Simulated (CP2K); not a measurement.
**GFN0-xTB run of CH4O3 (SMILES OC(O)O)**

What is the energy change on altering one bond length of CH4O3 at GFN0-xTB? 

The results are computed with CP2K 2026.2.

2 further runs of the same task are left out: 2 set aside as unsound or not needed.

## (1) The system as given

CH4O3 has 8 atoms, charge 0, and is taken as a singlet. SMILES: `OC(O)O`. The coordinates come from a GFN2-xTB relaxation. This is one conformer, not always the lowest.

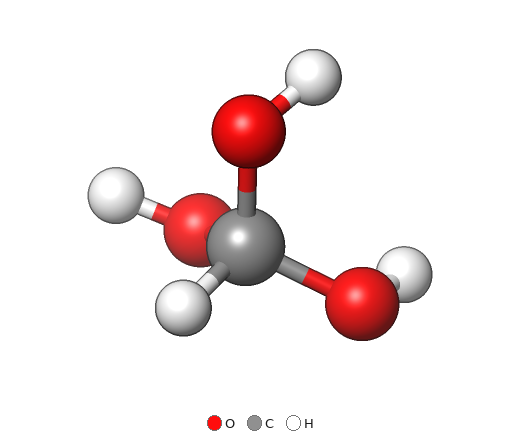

Viewed from a chosen angle; oxygen red, carbon grey, hydrogen white.

## (2) Energy and forces at GFN0-xTB

Contents of molecule.xyz:

```xyz
8

O     -1.103970     0.322800    -0.657970
C     -0.051370     0.303090     0.245050
O      1.114430     0.806150    -0.273660
O      0.209110    -0.998780     0.677820
H     -0.837120    -0.108140    -1.481130
H     -0.365590     0.960560     1.068280
H      1.603580     0.081510    -0.686620
H     -0.569070    -1.367190     1.108230
```

Contents of run.inp:

```
&FORCE_EVAL
   METHOD Quickstep
   &DFT
      &QS
         METHOD XTB
         EPS_DEFAULT 1.0E-10
         &XTB
            GFN_TYPE 0
            CHECK_ATOMIC_CHARGES F
         &END
      &END
      &POISSON
         PERIODIC NONE
         POISSON_SOLVER ANALYTIC
      &END
      &SCF
         SCF_GUESS ATOMIC
         EPS_SCF 1.0E-07
         MAX_SCF 150
         ADDED_MOS 4
         &DIAGONALIZATION
            ALGORITHM STANDARD
         &END
         &MIXING
            METHOD DIRECT_P_MIXING
            ALPHA 0.4
         &END
         &SMEAR ON
            METHOD FERMI_DIRAC
            ELECTRONIC_TEMPERATURE [K] 300
         &END
      &END
      &PRINT
         &MOMENTS
            PERIODIC F
            REFERENCE COM
            MAX_MOMENT 1
         &END
         &MO ON
            ENERGIES T
            OCCUPATION_NUMBERS T
            NDIGITS 6
            &EACH
               QS_SCF 0
            &END
            ADD_LAST NUMERIC
         &END
         &HIRSHFELD OFF
         &END
      &END
   &END
   &SUBSYS
      &CELL
         ABC 10.7 10.3 10.6
         PERIODIC NONE
      &END
      &TOPOLOGY
         COORD_FILE_NAME molecule.xyz
         COORD_FILE_FORMAT XYZ
         &CENTER_COORDINATES
         &END
      &END
   &END
   &PRINT
      &FORCES ON
      &END
   &END
&END

&GLOBAL
   PROJECT_NAME run
   RUN_TYPE ENERGY_FORCE
   PRINT_LEVEL MEDIUM
&END
```

Run with:

```
$ OMP_NUM_THREADS=1 cp2k.psmp run.inp > run.out
```

Standard output:

```text
CP2K| version string:                                       CP2K version 2026.2
[...]
 GLOBAL| Method name                                                        CP2K
[...]
 GLOBAL| Run type                                                   ENERGY_FORCE
[...]
                             - Atoms:                                          8
[...]
                             - Spherical basis functions:                     24
[...]
 Number of electrons:                                                         26
[...]
  Fermi energy:                                                -0.19087810314028
[...]
 TB_DIPOLE| Moment [Debye]         -0.02529953      -0.37384605      -0.01121670
 TB_DIPOLE| Derivative [a.u.]       0.00000000       0.00000000       0.00000000
[...]
 ENERGY| Total FORCE_EVAL ( QS ) energy [hartree]            -14.123478430248952
 FORCES| Atomic forces [hartree/bohr]
 FORCES|   Atom     x               y               z               |f|
 FORCES|      1 -8.12019172E-04 -2.42418774E-03 -7.80966233E-03   8.21747449E-03
 FORCES|      2 -4.22171250E-03  4.81046220E-03  9.96471563E-03   1.18430976E-02
 FORCES|      3  7.35685315E-03 -5.79202878E-03 -4.10163549E-03   1.02222453E-02
 FORCES|      4 -8.27933925E-04 -1.59559414E-03 -2.35429271E-05   1.79776236E-03
 FORCES|      5 -1.71006206E-03  8.73358580E-04  2.82109381E-03   3.41257055E-03
 FORCES|      6 -1.04944342E-03  9.13898100E-04  6.99484027E-04   1.55750413E-03
 FORCES|      7 -8.72403962E-04  3.98317265E-03 -2.27755686E-04   4.08394732E-03
 FORCES|      8  2.13672189E-03 -7.69080872E-04 -1.32269704E-03   2.62803981E-03
 FORCES| Sum     3.73399228E-16  1.04733930E-16 -1.46584134E-16
 FORCES| Total atomic force                                       4.14587853E-16
[...]
```

Run time: 0.22 s. Hardware: 1 thread of Arm Neoverse V2, shared host.

## (3) The distorted shape at the same level

Contents of molecule.xyz:

```xyz
8

O     -1.397435     0.757547    -0.410215
C     -0.344835     0.737837     0.492805
O      0.820965     1.240897    -0.025905
O     -0.084355    -0.564033     0.925575
H     -1.130585     0.326607    -1.233375
H     -0.659055     1.395307     1.316035
H      1.603580     0.081510    -0.686620
H     -0.862535    -0.932443     1.355985
```

Contents of calc.inp:

```
&GLOBAL
  PROJECT calc
  RUN_TYPE ENERGY_FORCE
  PRINT_LEVEL MEDIUM
&END GLOBAL

&FORCE_EVAL
  METHOD Quickstep
  &DFT
    CHARGE 0
    MULTIPLICITY 1
    &QS
      METHOD XTB
      EPS_DEFAULT 1.0E-10
      &XTB
        GFN_TYPE 0
        CHECK_ATOMIC_CHARGES F
      &END XTB
    &END QS
    &POISSON
      PERIODIC NONE
      POISSON_SOLVER ANALYTIC
    &END POISSON
    &SCF
      SCF_GUESS ATOMIC
      EPS_SCF 1.0E-07
      MAX_SCF 150
      ADDED_MOS 4
      &DIAGONALIZATION
        ALGORITHM STANDARD
      &END DIAGONALIZATION
      &MIXING
        METHOD DIRECT_P_MIXING
        ALPHA 0.4
      &END MIXING
      &SMEAR ON
        METHOD FERMI_DIRAC
        ELECTRONIC_TEMPERATURE [K] 300
      &END SMEAR
    &END SCF
    # extra output
    &PRINT
      &MOMENTS
        PERIODIC F
        REFERENCE COM
        MAX_MOMENT 1
      &END MOMENTS
      &MO ON
        ENERGIES T
        OCCUPATION_NUMBERS T
        NDIGITS 6
        &EACH
          QS_SCF 0
        &END EACH
        ADD_LAST NUMERIC
      &END MO
      &HIRSHFELD OFF
      &END HIRSHFELD
    &END PRINT
  &END DFT
  &SUBSYS
    &CELL
      ABC [angstrom] 11 10.3 10.6
      PERIODIC NONE
    &END CELL
    &TOPOLOGY
      COORD_FILE_NAME molecule.xyz
      COORD_FILE_FORMAT XYZ
      &CENTER_COORDINATES
      &END CENTER_COORDINATES
    &END TOPOLOGY
  &END SUBSYS
  # extra output
  &PRINT
    &FORCES ON
    &END FORCES
  &END PRINT
&END FORCE_EVAL
```

Run with:

```
$ OMP_NUM_THREADS=1 cp2k.psmp calc.inp > calc.out
```

Standard output:

```text
CP2K| version string:                                       CP2K version 2026.2
[...]
 GLOBAL| Method name                                                        CP2K
[...]
 GLOBAL| Run type                                                   ENERGY_FORCE
[...]
                             - Atoms:                                          8
[...]
                             - Spherical basis functions:                     24
[...]
 Number of electrons:                                                         26
[...]
  Fermi energy:                                                -0.35206993947500
[...]
 TB_DIPOLE| Moment [Debye]         -0.78662052       0.00809389       0.63534859
 TB_DIPOLE| Derivative [a.u.]       0.00000000       0.00000000       0.00000000
[...]
 ENERGY| Total FORCE_EVAL ( QS ) energy [hartree]            -14.066973066909322
 FORCES| Atomic forces [hartree/bohr]
 FORCES|   Atom     x               y               z               |f|
 FORCES|      1  9.77510056E-04 -3.54730914E-03 -4.81797708E-03   6.06232886E-03
 FORCES|      2  4.19119124E-02  1.56649188E-02 -1.54912454E-02   4.73495170E-02
 FORCES|      3  5.84970441E-03 -7.59504943E-02 -1.69810690E-02   7.80452006E-02
 FORCES|      4 -4.15867105E-03  2.95792033E-03  3.40327640E-04   5.11465155E-03
 FORCES|      5 -2.11567229E-03  1.23522930E-03  2.25688484E-03   3.33097430E-03
 FORCES|      6  3.05682827E-03 -5.65943987E-04 -2.37708416E-03   3.91344104E-03
 FORCES|      7 -4.74629515E-02  6.29185763E-02  3.76951537E-02   8.73636287E-02
 FORCES|      8  1.94133965E-03 -2.71289726E-03 -6.24990549E-04   3.39399829E-03
 FORCES| Sum    -7.54604712E-17 -2.43728648E-16  1.05818132E-16
 FORCES| Total atomic force                                       2.76216245E-16
[...]
```

Run time: 0.2 s. Hardware: 1 thread of Arm Neoverse V2, shared host.

## (4) Results

At GFN0-xTB:

```
                                                         quantity         value
                                        first shape: total energy  -14.12348 Eh
           first shape: dipole moment (from atomic charges alone)        0.37 D
                                         first shape: HOMO energy     -11.29 eV
                                         first shape: LUMO energy      -4.30 eV
                                       first shape: HOMO–LUMO gap       6.99 eV
                                   first shape: dispersion energy  -3.40 kJ/mol
                            first shape: largest force on an atom    0.609 eV/Å
                                    distorted shape: total energy  -14.06697 Eh
       distorted shape: dipole moment (from atomic charges alone)        1.01 D
                                     distorted shape: HOMO energy     -11.30 eV
                                     distorted shape: LUMO energy      -8.68 eV
                                   distorted shape: HOMO–LUMO gap       2.62 eV
                               distorted shape: dispersion energy  -3.71 kJ/mol
                        distorted shape: largest force on an atom    4.492 eV/Å
energy change with the O3–H7 bond stretched from 0.967 to 1.547 Å      1.538 eV
```

What this shows: One bond (distorted shape) is far stretched, which a spin-restricted single reference describes badly. With the O3–H7 bond stretched from 0.967 to 1.547 Å the energy rises by 1.54 eV (35 kcal/mol). The first shape isn't relaxed at this level, so the change isn't measured from a minimum. A restricted reference can't describe the breaking bond well at this length. The largest force (first shape) is 0.61 eV/Å: the shape isn't a stationary point for this species at this level. The dipole (first shape) comes from point charges on the atoms alone, without atomic dipoles, so it is partial. The dipole (distorted shape) comes from point charges on the atoms alone, without atomic dipoles, so it is partial.
